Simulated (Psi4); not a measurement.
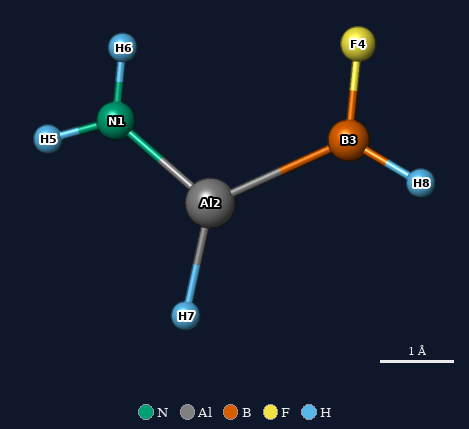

*The structure (ball-and-stick view, seen at a tilt; atoms are numbered from 1 in the order of the input). Sticks mark near contacts.*

AlBNH4F: single-point calculation

System: AlBNH4F, SMILES [NH2][AlH][BH]F.
Method: r2SCAN/def2-SVP, RKS (Psi4 1.11).

The geometry comes from this level: PBE0-D4/def2-TZVP.

Input file (job.py)
```python
import psi4

psi4.set_memory(1600000000)
psi4.set_num_threads(1)
psi4.core.set_output_file('output.dat', False)

molecule = psi4.geometry("""
0 1
N     -1.034900     1.238000     0.178100
Al     0.358400     0.247200     0.637000
B      0.824000    -1.438600    -0.645900
F      0.022100    -1.693000    -1.675500
H     -1.365500     2.050100     0.674400
H     -1.614500     1.063500    -0.627700
H      1.149400     0.679500     1.946200
H      1.753200    -2.203800    -0.542400
units angstrom
symmetry c1
""")

psi4.set_options({
    'basis': 'def2-SVP',
    'reference': 'rks',
    'puream': True,
    'scf_type': 'pk',
    'dft_radial_points': 99,
    'dft_spherical_points': 590,
})

energy_value, wavefunction = psi4.energy('R2SCAN', molecule=molecule, return_wfn=True)
print('E =', round(energy_value, 9))
```

Run on 1 thread of Intel Xeon (Granite Rapids), 12 GiB of memory available, shared host.

Command:
```bash
python job.py
```

Output
```
=> Loading Basis Set <=

    Name: DEF2-SVP
    Role: ORBITAL
    Keyword: BASIS

         ---------------------------------------------------------
                                   SCF
                              RKS Reference
                        1 Threads,   1525 MiB Core
         ---------------------------------------------------------

  ==> Geometry <==

    Molecular point group: c1
    Full point group: C1

    Geometry (in Angstrom), charge = 0, multiplicity = 1:

       Center              X                  Y                   Z               Mass
    ------------   -----------------  -----------------  -----------------  -----------------
         N           -1.096106440297     1.536504719254     0.415354571517    14.003074004430
         AL           0.297193559703     0.545704719254     0.874254571517    26.981538530000
         B            0.762793559703    -1.140095280746    -0.408645428483    11.009305360000
         F           -0.039106440297    -1.394495280746    -1.438245428483    18.998403162730
         H           -1.426706440297     2.348604719254     0.911654571517     1.007825032230
         H           -1.675706440297     1.362004719254    -0.390445428483     1.007825032230
         H            1.088193559703     0.978004719254     2.183454571517     1.007825032230
         H            1.691993559703    -1.905295280746    -0.305145428483     1.007825032230

  Running in c1 symmetry.

  Rotational constants: A =      0.38285  B =      0.10214  C =      0.08064 [cm^-1]
  Rotational constants: A =  11477.65025  B =   3061.93197  C =   2417.48285 [MHz]
  Nuclear repulsion =  128.701780416363988

  Charge       = 0
  Multiplicity = 1
  Electrons    = 38
  Nalpha       = 19
  Nbeta        = 19

  ==> Algorithm <==

  SCF Algorithm Type is PK.
  DIIS enabled.
  MOM disabled.
  Fractional occupation disabled.
  Guess Type is SAD.
  Energy threshold   = 1.00e-06
  Density threshold  = 1.00e-06
  Integral threshold = 1.00e-12

  ==> Primary Basis <==

  Basis Set: DEF2-SVP
    Blend: DEF2-SVP
    Number of shells: 38
    Number of basis functions: 80
    Number of Cartesian functions: 84
    Spherical Harmonics?: true
    Max angular momentum: 2

  ==> DFT Potential <==

   => LibXC <=

    Version 7.1.2

   => Composite Functional: R2SCAN <=

    r2SCAN Meta-GGA XC Functional  (0.1021/acs.jpclett.0c02405)

    Deriv               =              1
    GGA                 =           TRUE
    Meta                =           TRUE

    Exchange Hybrid     =          FALSE
    MP2 Hybrid          =          FALSE

   => Exchange Functionals <=

    1.0000   XC_MGGA_X_R2SCAN

   => Correlation Functionals <=

    1.0000   XC_MGGA_C_R2SCAN

   => LibXC Density Thresholds  <==

    XC_MGGA_C_R2SCAN:  1.00E-15
    XC_MGGA_X_R2SCAN:  1.00E-11

   => Molecular Quadrature <=

    Radial Scheme          =       TREUTLER
    Pruning Scheme         =           NONE
    Nuclear Scheme         =       TREUTLER

    Blocking Scheme        =         OCTREE
    BS radius alpha        =              1
    Pruning alpha          =              1
    Radial Points          =             99
    Spherical Points       =            590
    Total Points           =         446170
    Total Blocks           =           3207
    Max Points             =            256
    Max Functions          =             79
    Weights Tolerance      =       1.00E-15

  ==> Integral Setup <==

  Using in-core PK algorithm.
   Calculation information:
      Number of atoms:                   8
      Number of AO shells:              38
      Number of primitives:             74
      Number of atomic orbitals:        84
      Number of basis functions:        80

      Integral cutoff                 1.00e-12
      Number of threads:                 1

  Performing in-core PK
  Using 10500840 doubles for integral storage.
  We computed 238041 shell quartets total.
  Whereas there are 274911 unique shell quartets.

  ==> DiskJK: Disk-Based J/K Matrices <==

    J tasked:                  Yes
    K tasked:                   No
    wK tasked:                  No
    Memory [MiB]:              312
    Schwarz Cutoff:          1E-12

  Cached 33.3% of DFT collocation blocks in 0.621 [GiB].

  Minimum eigenvalue in the overlap matrix is 1.1308586231E-02.
  Reciprocal condition number of the overlap matrix is 2.3854224568E-03.
    Using symmetric orthogonalization.

  ==> Pre-Iterations <==

  SCF Guess: Superposition of Atomic Densities via on-the-fly atomic UHF (no occupation information).

   -------------------------
    Irrep   Nso     Nmo
   -------------------------
     A         80      80
   -------------------------
    Total      80      80
   -------------------------

  ==> Iterations <==

                        Total Energy        Delta E     RMS |[F,P]|

   @RKS iter SAD:  -423.23507433086900   -4.23235e+02   0.00000e+00
   @RKS iter   1:  -423.64661201783372   -4.11538e-01   1.08278e-02 ADIIS/DIIS
   @RKS iter   2:  -422.20527043354127    1.44134e+00   1.91415e-02 ADIIS/DIIS
   @RKS iter   3:  -423.93483330398942   -1.72956e+00   3.23053e-03 ADIIS/DIIS
   @RKS iter   4:  -423.98734145749540   -5.25082e-02   8.95269e-04 ADIIS/DIIS
   @RKS iter   5:  -423.99001458991097   -2.67313e-03   2.93685e-04 ADIIS/DIIS
   @RKS iter   6:  -423.99028519678791   -2.70607e-04   1.57655e-04 ADIIS/DIIS
   @RKS iter   7:  -423.99034177105273   -5.65743e-05   2.94165e-05 DIIS
   @RKS iter   8:  -423.99034527157511   -3.50052e-06   3.08567e-06 DIIS
   @RKS iter   9:  -423.99034531582180   -4.42467e-08   7.64530e-07 DIIS
  Energy and wave function converged.

  ==> Post-Iterations <==

   Electrons on quadrature grid:
      Ntotal   =   38.0000000304 ; deviation = 3.036e-08

    Orbital Energies [Eh]
    ---------------------

    Doubly Occupied:

       1A    -55.722720     2A    -24.503619     3A    -14.147951
       4A     -6.687183     5A     -4.042110     6A     -2.587242
       7A     -2.579735     8A     -2.578584     9A     -1.151290
      10A     -0.781859    11A     -0.509446    12A     -0.445369
      13A     -0.426658    14A     -0.416582    15A     -0.405300
      16A     -0.365450    17A     -0.293844    18A     -0.235567
      19A     -0.223255

    Virtual:

      20A     -0.094252    21A      0.012997    22A      0.021581
      23A      0.046493    24A      0.093962    25A      0.127633
      26A      0.139355    27A      0.143942    28A      0.185461
      29A      0.218550    30A      0.296705    31A      0.326244
      32A      0.347996    33A      0.378845    34A      0.391954
      35A      0.418539    36A      0.441205    37A      0.480779
      38A      0.491048    39A      0.530222    40A      0.601136
      41A      0.617435    42A      0.668598    43A      0.709629
      44A      0.751906    45A      0.800976    46A      0.820918
      47A      0.915857    48A      0.939541    49A      0.976762
      50A      1.033642    51A      1.121206    52A      1.142278
      53A      1.285917    54A      1.294944    55A      1.321150
      56A      1.359729    57A      1.381081    58A      1.563142
      59A      1.590472    60A      1.622575    61A      1.651678
      62A      1.653661    63A      1.794600    64A      1.830288
      65A      1.924712    66A      1.981363    67A      2.103781
      68A      2.204687    69A      2.245027    70A      2.506425
      71A      2.542209    72A      2.612892    73A      2.823708
      74A      3.064951    75A      3.093836    76A      3.165377
      77A      3.312876    78A      3.383889    79A      3.421795
      80A      3.796485

    Final Occupation by Irrep:
              A
    DOCC [    19 ]
    NA   [    19 ]
    NB   [    19 ]

  @RKS Final Energy:  -423.99034531582180

   => Energetics <=

    Nuclear Repulsion Energy =            128.7017804163639880
    One-Electron Energy =                -842.4529550887236837
    Two-Electron Energy =                 331.2474902706938451
    DFT Exchange-Correlation Energy =     -41.4866609141560190
    Empirical Dispersion Energy =           0.0000000000000000
    VV10 Nonlocal Energy =                  0.0000000000000000
    Total Energy =                       -423.9903453158217985

Computation Completed

Properties will be evaluated at   0.000000,   0.000000,   0.000000 [a0]

Properties computed using the SCF density matrix

 Multipole Moments:

 ------------------------------------------------------------------------------------
     Multipole            Electronic (a.u.)      Nuclear  (a.u.)        Total (a.u.)
 ------------------------------------------------------------------------------------

 L = 1.  Multiply by 2.5417464519 to convert [e a0] to [Debye]
 Dipole X            :          0.8525534           -1.2650672           -0.4125138
 Dipole Y            :         -4.1508686            4.5014775            0.3506089
 Dipole Z            :         -3.2700421            3.1839499           -0.0860922
 Magnitude           :                                                    0.5481843

 ------------------------------------------------------------------------------------

	total time  =         15 seconds =       0.25 minutes
```

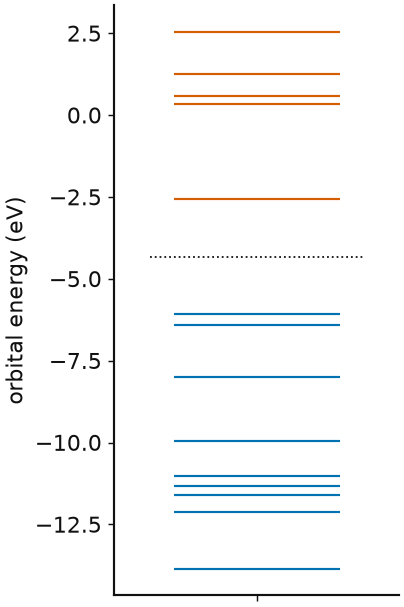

*Orbital energies near the frontier; the dotted line parts filled from empty levels, and levels within 0.02 eV of each other stand side by side.*

Highest filled −6.08 eV, lowest empty −2.56 eV, 3.52 eV apart.

Summary

| quantity | value |
| --- | --- |
| outcome | converged |
| total energy | −423.990345 hartree |
| basis functions | 80 |
| HOMO | −6.08 eV |
| LUMO | −2.56 eV |
| dipole moment | 1.39 D |
| wall time | 16 s |
| peak memory | 0.95 GiB |
